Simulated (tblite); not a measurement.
# Molecular dynamics, with input and output: C₂H₃F₃

- system: C₂H₃F₃
- method: GFN2-xTB Langevin dynamics, gas phase (tblite 0.8.0)

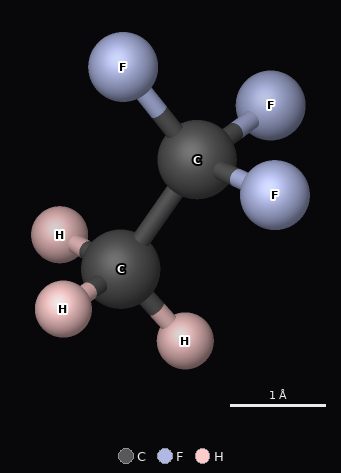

*The structure as given in the input (ball-and-stick view, seen at an oblique angle).*

Results in brief

```json
{"quantity": "outcome", "value": "finished"}
{"quantity": "mean temperature over the second half", "value": "185 K"}
{"quantity": "trajectory", "value": "25 frames kept, 12600 fs"}
{"quantity": "hardware", "value": "1 CPU thread, shared host"}
{"quantity": "wall time", "value": "30 s"}
{"quantity": "peak memory", "value": "0.45 GiB"}
```

Input
```
{"job": {"dt": 1.5, "steps": 8000, "equilibration": 400, "friction": 0.005, "h_mass": 4.0, "temperature": 200, "xc": "GFN2-xTB", "basis": "xTB", "kind": "md"}, "charge": 0, "multiplicity": 1}
C     -0.803274     0.079033    -0.052997
C      0.696033    -0.059280     0.022452
F      1.075140    -1.102138     0.777390
F      1.282031     1.025920     0.551709
F      1.253318    -0.241191    -1.184762
H     -1.048898     0.937209    -0.672836
H     -1.221532    -0.824184    -0.489162
H     -1.196589     0.222281     0.949944
```

The first line tells a small driver script what to run in tblite; the rest is the geometry in Å.

Command:
```bash
OMP_NUM_THREADS=1 python <driver script> task.json out
```

Log
```
t/fs     T/K   E - E0/eV
     0.0    274.6     0.0000
   525.0    228.7     0.2229
  1050.0    223.6     0.1725
  1575.0    181.0     0.1099
  2100.0    141.7     0.1200
  2625.0    198.6     0.1742
  3150.0    205.4     0.0873
  3675.0    222.9     0.0938
  4200.0    100.7     0.1030
  4725.0     97.1     0.1570
  5250.0    214.1     0.1582
  5775.0    250.7     0.2408
  6300.0    348.6     0.1609
  6825.0    127.8     0.0998
  7350.0    221.3     0.1972
  7875.0    141.9     0.2031
  8400.0    166.1     0.2233
  8925.0    119.2     0.1889
  9450.0    154.0     0.1279
  9975.0    148.5     0.0900
 10500.0    283.2     0.1756
 11025.0    263.9     0.3099
 11550.0     85.0     0.1550
 12075.0    153.3     0.1191
 12600.0    187.7     0.3095
```

Trajectory as extended XYZ (Å, eV, eV/Å), 25 frames, from step=0 to step=8400
```
8
Properties=species:S:1:pos:R:3:forces:R:3 step=0 time_fs=0.0 energy=-544.85168 temperature=274.6
C    -0.8033    0.0790   -0.0530    0.0000   0.0010   0.0010
C     0.6960   -0.0593    0.0225    0.0010   0.0010   0.0020
F     1.0751   -1.1021    0.7774   -0.0010   0.0010  -0.0030
F     1.2820    1.0259    0.5517    0.0010   0.0000   0.0010
F     1.2533   -0.2412   -1.1848   -0.0010  -0.0020   0.0010
H    -1.0489    0.9372   -0.6728   -0.0010  -0.0010   0.0010
H    -1.2215   -0.8242   -0.4892    0.0010   0.0010   0.0010
H    -1.1966    0.2223    0.9499    0.0000  -0.0010  -0.0030
8
Properties=species:S:1:pos:R:3:forces:R:3 step=350 time_fs=525.0 energy=-544.62883 temperature=228.7
C    -0.4076   -0.4549   -0.8118   -3.2200   0.2150   0.4010
C     0.7965    0.3200   -0.6647    1.5740   1.1800  -0.7910
F     1.6515   -0.0770    0.2849   -0.0950  -0.1090  -0.1520
F     0.5602    1.6241   -0.4126    0.2690  -0.1690  -0.2980
F     1.4582    0.2124   -1.8708    0.2540   0.6050   0.7640
H    -1.0173   -0.0691   -1.6817    0.7580  -0.3640   0.8160
H    -0.1163   -1.4588   -0.9945   -0.0990  -0.9460  -0.0160
H    -1.0508   -0.3314    0.1006    0.5590  -0.4120  -0.7230
8
Properties=species:S:1:pos:R:3:forces:R:3 step=700 time_fs=1050.0 energy=-544.67918 temperature=223.6
C     0.2401   -0.7160   -0.6882   -1.4100  -1.6280   0.4230
C     0.8918    0.5034   -0.1870    0.2450   1.8950  -0.1470
F     1.8684    0.2291    0.7063   -0.6870   0.2710  -0.1460
F    -0.0135    1.3760    0.3534    0.6840  -0.6090   0.1770
F     1.5062    1.2708   -1.1475   -0.3080  -0.7280   0.3730
H    -0.5273   -0.5685   -1.4768    0.6510   0.2930   0.5180
H     1.0216   -1.3678   -1.0652   -0.0560  -0.1970  -0.0320
H    -0.2998   -1.2276    0.1904    0.8810   0.7030  -1.1650
8
Properties=species:S:1:pos:R:3:forces:R:3 step=1050 time_fs=1575.0 energy=-544.74178 temperature=181.0
C     0.4103   -0.7498   -0.9499   -0.3430  -0.3750   0.4150
C     0.5893    0.5849   -0.2820   -0.8780   0.7380  -0.6220
F     1.6971    0.8065    0.3995    0.2780  -0.2730   0.2390
F    -0.4595    0.8906    0.4977   -0.0420  -0.3830   0.7340
F     0.5083    1.5769   -1.2058    0.5110  -0.0590  -0.3660
H    -0.5325   -0.6541   -1.4946    0.1740  -0.2000  -0.0610
H     1.2246   -0.9604   -1.6185    0.2780   0.0750  -0.3060
H     0.3294   -1.5858   -0.2407    0.0230   0.4770  -0.0340
8
Properties=species:S:1:pos:R:3:forces:R:3 step=1400 time_fs=2100.0 energy=-544.73166 temperature=141.7
C     0.1499   -0.2751   -0.8622    1.3800   0.2500  -0.4740
C     0.9366    0.8471   -0.2130   -0.7380  -0.1200   0.0500
F     2.0304    0.4325    0.4219    0.0190  -0.1140   0.3610
F     0.1221    1.4678    0.6704    0.4820   0.1910   0.1310
F     1.3624    1.7693   -1.0779   -0.1130   0.2050  -0.1920
H    -0.6655    0.1643   -1.3833   -0.7660   0.3710  -0.3650
H     0.8361   -0.6913   -1.6316   -0.5830  -0.4050   0.7650
H    -0.2300   -0.9133   -0.0724    0.3190  -0.3780  -0.2750
8
Properties=species:S:1:pos:R:3:forces:R:3 step=1750 time_fs=2625.0 energy=-544.67748 temperature=198.6
C     0.6987    0.0090   -0.4252   -0.5360   0.6730  -0.6050
C     1.3920    1.1011    0.3708    0.5630  -0.1420   0.3040
F     2.4446    0.6429    1.1402   -1.0200   0.0770  -0.4490
F     0.6268    1.8395    1.1866   -0.0710  -0.4150  -0.0760
F     1.9564    1.9635   -0.4688    0.2530   0.4270  -0.3190
H     0.3999    0.4084   -1.4371    0.5090  -0.3450   1.0390
H     1.3823   -0.8034   -0.5088    0.6110  -0.4990  -0.3850
H    -0.1901   -0.4005    0.0230   -0.3090   0.2240   0.4910
8
Properties=species:S:1:pos:R:3:forces:R:3 step=2100 time_fs=3150.0 energy=-544.76439 temperature=205.4
C     1.4147   -0.6576    0.1006    0.1940   1.0610   0.9450
C     1.9383    0.7748    0.0239   -0.6970  -0.1980   0.2400
F     3.1135    0.8797   -0.5848    0.3070  -0.0400   0.0130
F     2.0870    1.2811    1.2727   -0.1440   0.2080  -0.6090
F     1.0929    1.5630   -0.6845    0.2530  -0.0140   0.5070
H     0.3383   -0.6224    0.2577    0.0850  -0.0620  -0.0030
H     1.6547   -1.1078   -0.8266    0.1600  -0.7470  -0.6520
H     1.9086   -1.1063    0.9706   -0.1580  -0.2080  -0.4410
8
Properties=species:S:1:pos:R:3:forces:R:3 step=2450 time_fs=3675.0 energy=-544.75784 temperature=222.9
C     2.4340   -0.4911    1.6748    0.8530  -0.5820  -0.5320
C     2.2913    0.5029    0.5476   -0.1390  -0.6070  -0.3840
F     3.3178    0.3568   -0.3343   -0.5420   0.6640   0.4090
F     2.1836    1.7805    0.9697    0.4490  -0.5800  -0.3770
F     1.1574    0.2533   -0.1518    0.3430   0.1910   0.0360
H     1.5868   -0.3803    2.2948   -0.8970  -0.0580   0.7220
H     2.4984   -1.5357    1.2789   -0.0960   0.9740   0.2020
H     3.3323   -0.2715    2.2480    0.0280  -0.0020  -0.0750
8
Properties=species:S:1:pos:R:3:forces:R:3 step=2800 time_fs=4200.0 energy=-544.74872 temperature=100.7
C     2.2335    0.3377    2.7228    0.7270   1.0630   0.1640
C     2.8543    0.0400    1.3619   -1.0430   0.6130  -0.3420
F     3.7532   -0.9351    1.3156   -0.0700  -0.1030   0.2480
F     3.4299    1.1239    0.8100    0.2820   0.0580   0.3200
F     1.8730   -0.2639    0.4742    0.1310  -0.3390   0.1350
H     1.8070    1.3701    2.7235    0.5240  -0.6950  -0.1680
H     1.4205   -0.3124    2.9603   -0.2840  -0.6540  -0.0760
H     3.0080    0.2669    3.5002   -0.2660   0.0570  -0.2820
8
Properties=species:S:1:pos:R:3:forces:R:3 step=3150 time_fs=4725.0 energy=-544.69466 temperature=97.1
C     2.5202    0.6789    3.6826    0.3080  -0.0440  -0.8360
C     2.8217    0.2654    2.2124   -1.2050   0.2920   0.9630
F     4.1078   -0.0167    2.0210   -0.0370   0.2220  -0.0710
F     2.4516    1.2963    1.4090    0.4960  -0.3620   0.1010
F     2.1263   -0.7929    1.7704    0.0410  -0.0090   0.1590
H     1.5134    1.0473    3.8416   -0.1080   0.1830  -0.5700
H     2.6318   -0.0915    4.4275    0.4880  -0.4650  -0.1800
H     3.2401    1.4756    3.8254    0.0150   0.1840   0.4330
8
Properties=species:S:1:pos:R:3:forces:R:3 step=3500 time_fs=5250.0 energy=-544.69348 temperature=214.1
C     2.1333    0.3159    3.9970   -0.1770  -1.2430  -1.4740
C     2.0447    0.1077    2.4478    0.6230  -0.2990   1.9310
F     3.1585   -0.5281    2.0414   -0.1740  -0.4680  -0.1990
F     2.0726    1.2523    1.8137   -0.6560   0.7710  -0.7590
F     0.9676   -0.6383    2.1029    0.6440   0.6050  -0.0550
H     1.2231    0.7735    4.3317   -0.3310   0.0380   0.2490
H     2.2580   -0.7192    4.3482   -0.1240   0.5280   0.3910
H     2.9852    0.9239    4.2512    0.1960   0.0680  -0.0850
8
Properties=species:S:1:pos:R:3:forces:R:3 step=3850 time_fs=5775.0 energy=-544.61089 temperature=250.7
C     1.5316    0.5849    3.8482    0.1130  -0.2590  -1.7970
C     1.6718    0.9441    2.3526    0.0740  -1.5010   0.9980
F     1.9177   -0.1966    1.6927    0.2710  -0.4930  -0.6130
F     2.7042    1.7357    2.1087   -0.0640   0.6120  -0.2440
F     0.5454    1.3907    1.8175   -0.1190   0.8280  -0.1400
H     1.6450    1.5362    4.3381   -0.2300  -0.1720   0.7730
H     0.5448    0.0909    3.8725    0.5210   0.3920   0.6760
H     2.3492   -0.1423    4.0254   -0.5650   0.5940   0.3460
8
Properties=species:S:1:pos:R:3:forces:R:3 step=4200 time_fs=6300.0 energy=-544.69076 temperature=348.6
C     1.0779    0.8374    4.1615   -1.2180  -0.1450  -0.9810
C     1.0750    1.6892    2.8979    1.3380  -1.0810   0.5960
F     0.0746    1.3673    2.1150   -0.5620  -0.4300  -0.9820
F     2.2603    1.5154    2.2391   -0.5210  -0.0290  -0.2020
F     0.9775    2.9752    3.1014   -0.0390   1.2950   0.4570
H     1.8832    1.1763    4.7870    0.2090  -0.4170   0.2330
H     0.0973    1.0146    4.6070    0.1790   0.0610   0.3790
H     1.0533   -0.2238    3.8227    0.6140   0.7470   0.5000
8
Properties=species:S:1:pos:R:3:forces:R:3 step=4550 time_fs=6825.0 energy=-544.75189 temperature=127.8
C     1.0641    1.2065    3.2028    0.3360  -0.7980  -0.8970
C     0.6685    2.4619    2.4925    0.1750  -0.0180   0.3220
F    -0.3045    2.2008    1.6274   -0.1250  -0.1230  -0.9570
F     1.7151    3.0207    1.8738    0.0070   0.0320  -0.4700
F     0.1590    3.4167    3.2516   -0.1450   0.5930   0.8990
H     1.7547    1.3589    4.0062    0.2420   0.2890   0.3730
H     0.1660    0.7162    3.5515   -0.0730  -0.1770   0.0990
H     1.5693    0.5906    2.4208   -0.4170   0.2000   0.6320
8
Properties=species:S:1:pos:R:3:forces:R:3 step=4900 time_fs=7350.0 energy=-544.65447 temperature=221.3
C     2.5780    1.0161    2.7906    0.1020  -0.3320  -0.5420
C     1.4860    1.9124    2.2926   -0.7910   1.2750   0.9750
F     1.1685    1.8155    1.0137    0.4810  -0.3710  -0.6480
F     1.7609    3.2621    2.4547   -0.3460  -1.1470   0.2820
F     0.3169    1.6160    2.9159    0.2660   0.5300   0.2560
H     2.7429    0.9874    3.8819   -0.3390   0.4160  -0.6640
H     2.2215    0.0253    2.4674    0.6190   0.1190   0.0960
H     3.4756    1.3547    2.2614    0.0080  -0.4890   0.2450
8
Properties=species:S:1:pos:R:3:forces:R:3 step=5250 time_fs=7875.0 energy=-544.64859 temperature=141.9
C     2.2728   -0.2550    2.6475    0.1980   0.1760   0.9360
C     1.5865    0.6842    1.7001   -0.1630   1.1330   0.3470
F     0.7984    0.0500    0.8255    0.3090   0.3900  -0.0250
F     2.4117    1.5573    1.0029   -0.8620  -1.2520   0.6870
F     0.7828    1.4966    2.4558    0.1270  -0.1960  -0.7190
H     2.5094    0.2858    3.5847    0.5440   0.1060  -0.7490
H     1.5592   -0.9731    3.0511   -0.0930  -0.3220  -0.7020
H     3.1334   -0.7190    2.1750   -0.0610  -0.0350   0.2260
8
Properties=species:S:1:pos:R:3:forces:R:3 step=5600 time_fs=8400.0 energy=-544.62842 temperature=166.1
C     2.1524   -1.1002    3.2577    0.5510   1.5400  -1.3610
C     1.1231   -0.1224    2.6520    2.3900   0.2280   0.0150
F     0.9759   -0.3368    1.3332   -0.2920  -0.1600   0.0950
F     1.5807    1.1513    2.7447    0.0080   0.0210  -0.0140
F    -0.0291   -0.1329    3.2306   -1.5250  -0.2220   0.5270
H     2.8102   -0.6829    4.0096   -0.3990   0.3250   0.2070
H     1.6886   -1.9644    3.5713   -1.1430  -1.6580   0.9530
H     2.7873   -1.3853    2.4349    0.4090  -0.0730  -0.4220
8
Properties=species:S:1:pos:R:3:forces:R:3 step=5950 time_fs=8925.0 energy=-544.66283 temperature=119.2
C     2.0463   -2.0723    3.4391    1.3700  -0.8960  -1.6970
C     1.1730   -1.0082    2.8989   -1.1270   1.2050   0.6470
F     1.2988   -0.6724    1.5998    0.3510  -0.2030   0.6910
F     1.2959    0.1501    3.6397   -0.1810  -0.6900  -0.8070
F    -0.1197   -1.4052    3.0262    0.1570   0.4000   0.0010
H     2.1077   -2.0890    4.5092   -0.5430  -0.1700   0.3040
H     1.7037   -2.9931    2.9268    0.0930   0.1480   0.8390
H     3.0765   -1.9350    3.0833   -0.1200   0.2060   0.0210
8
Properties=species:S:1:pos:R:3:forces:R:3 step=6300 time_fs=9450.0 energy=-544.72374 temperature=154.0
C     2.0270   -3.1936    3.3735   -0.7200   0.5460  -0.5090
C     1.3743   -1.8810    2.9785    1.0830  -0.1130   0.0100
F     1.7414   -1.5571    1.7406    0.0110   0.1040  -0.9250
F     1.8707   -0.9064    3.7285    0.0150   0.8610   0.7880
F     0.0582   -1.7801    3.0184   -0.4670  -0.3680   0.1960
H     1.5467   -3.5699    4.2436   -0.3550  -0.4690   0.6100
H     1.9052   -3.8330    2.5186    0.0920  -0.5860  -0.1130
H     3.0633   -2.9972    3.5840    0.3410   0.0250  -0.0570
8
Properties=species:S:1:pos:R:3:forces:R:3 step=6650 time_fs=9975.0 energy=-544.76164 temperature=148.5
C     2.8028   -2.3228    3.7508   -1.0660   0.1750   0.8000
C     1.4289   -1.7063    3.5077    0.3160  -0.8800   1.4820
F     1.3580   -1.0891    2.3716   -0.3800   0.4570  -1.4450
F     1.1884   -0.7797    4.4531   -0.2450   0.0620   0.1920
F     0.4076   -2.6111    3.6038    0.5790   0.5100  -0.2640
H     2.7336   -2.8551    4.7022    0.1800  -0.0380  -0.1550
H     3.0546   -2.9825    2.9563    0.2510  -0.4290  -0.5300
H     3.4901   -1.5003    3.8470    0.3640   0.1430  -0.0790
8
Properties=species:S:1:pos:R:3:forces:R:3 step=7000 time_fs=10500.0 energy=-544.67613 temperature=283.2
C     2.4697   -2.6627    4.7747   -1.3490  -0.5230   0.2290
C     1.2965   -2.2396    3.8831    0.1760   1.2410   1.4060
F     1.7716   -1.3934    2.9757   -0.1980  -0.0300  -0.9410
F     0.3855   -1.4778    4.5902    0.4630  -0.5120  -0.1680
F     0.5679   -3.1994    3.3321    0.4260  -0.0830  -0.2010
H     2.0247   -3.2626    5.5737    0.1770   0.4210   0.3430
H     3.0671   -3.3704    4.2354    0.6140   0.0610  -0.4710
H     3.0124   -1.7735    5.1279   -0.3090  -0.5750  -0.1960
8
Properties=species:S:1:pos:R:3:forces:R:3 step=7350 time_fs=11025.0 energy=-544.54176 temperature=263.9
C     2.7309   -1.6286    4.9414    0.4400  -0.2500  -1.7290
C     1.2909   -1.9421    4.7508    0.6370  -1.1950  -1.8980
F     0.9454   -1.4997    3.5148   -0.2770  -0.5460  -0.3660
F     0.4759   -1.3170    5.5311   -0.8870   0.3210   1.4820
F     1.0566   -3.2924    4.8028   -0.2540   0.8890  -0.0120
H     3.0355   -1.9329    5.8829    0.6200   0.0550   1.8760
H     3.3986   -2.1251    4.2206   -0.5980  -0.3620   0.0340
H     2.8100   -0.6086    4.6480    0.3200   1.0880   0.6130
8
Properties=species:S:1:pos:R:3:forces:R:3 step=7700 time_fs=11550.0 energy=-544.69672 temperature=85.0
C     1.6344   -0.6469    4.4908   -0.1660   0.5940  -0.7950
C     0.9628   -1.6986    5.2908   -0.4960  -0.7960  -0.9700
F     0.9140   -2.8926    4.5979   -0.5480   0.7950   0.4610
F    -0.2957   -1.3252    5.6587    0.7520  -0.6640  -0.1990
F     1.6648   -1.9742    6.3594    0.1390  -0.2280   1.2540
H     1.6019    0.2547    5.1046   -0.0180   0.1230  -0.4770
H     2.6503   -0.9217    4.2798    0.5710  -0.1930   0.2450
H     1.1712   -0.5666    3.4987   -0.2340   0.3690   0.4800
8
Properties=species:S:1:pos:R:3:forces:R:3 step=8050 time_fs=12075.0 energy=-544.73255 temperature=153.3
C     2.0034   -0.8455    4.7779   -0.1010   1.3990   1.1550
C     1.1523   -1.4844    5.8805    0.6430   0.0460  -1.2600
F     1.4936   -2.7568    6.0028    0.1070  -1.0950   0.1690
F    -0.1592   -1.4754    5.5963    0.0190   0.2270   0.0890
F     1.3396   -0.9508    7.0674   -0.1470   0.6290   0.6840
H     1.4773    0.0500    4.4210    0.3100  -0.1690   0.1300
H     3.0166   -0.5859    5.1468   -0.7500  -0.0370   0.0660
H     2.1411   -1.5131    3.9823   -0.0810  -1.0000  -1.0330
8
Properties=species:S:1:pos:R:3:forces:R:3 step=8400 time_fs=12600.0 energy=-544.54217 temperature=187.7
C     1.9448   -1.4904    4.6859   -0.2640  -1.6950   0.6220
C     0.9730   -1.2285    5.8352   -2.3100  -1.4770  -1.9320
F     0.5518   -2.3619    6.5334    0.9790   1.4320  -0.5770
F    -0.2372   -0.8152    5.2201    1.0840  -0.1360   0.9070
F     1.3424   -0.2885    6.6445    0.1170   0.2600   0.6900
H     1.9981   -0.5875    4.1106   -0.0820   0.2030  -0.4260
H     2.9181   -1.6788    5.1433   -0.0160  -0.1650  -0.2450
H     1.6041   -2.4052    4.0707    0.4910   1.5790   0.9610
```

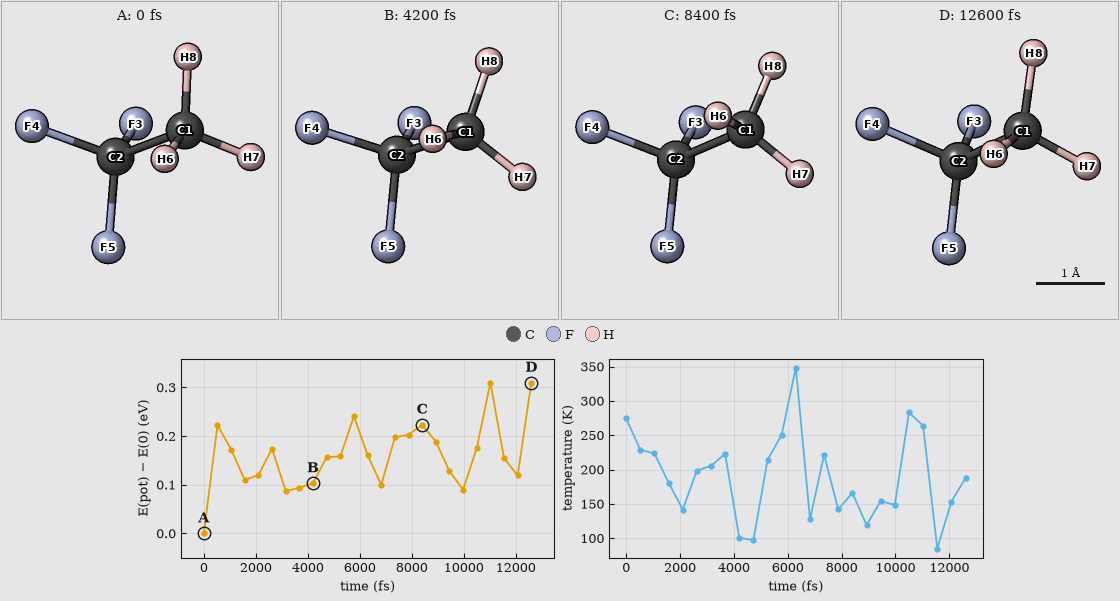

*Frames of the molecular dynamics (ball-and-stick, seen at a tilt) above the curves, on which the letters mark them.*

The trajectory kept here has 25 frames over 12600 fs. The temperature starts at 275 K, ranges from 85 to 349 K and averages 185 K over the second half. The potential energy ends 0.310 eV above its first value. After an unweighted best fit of the last frame on the first, the root-mean-square displacement is 0.09 Å.

Hardware: one thread of Intel Xeon at 2.8 GHz. The machine was shared with other jobs.
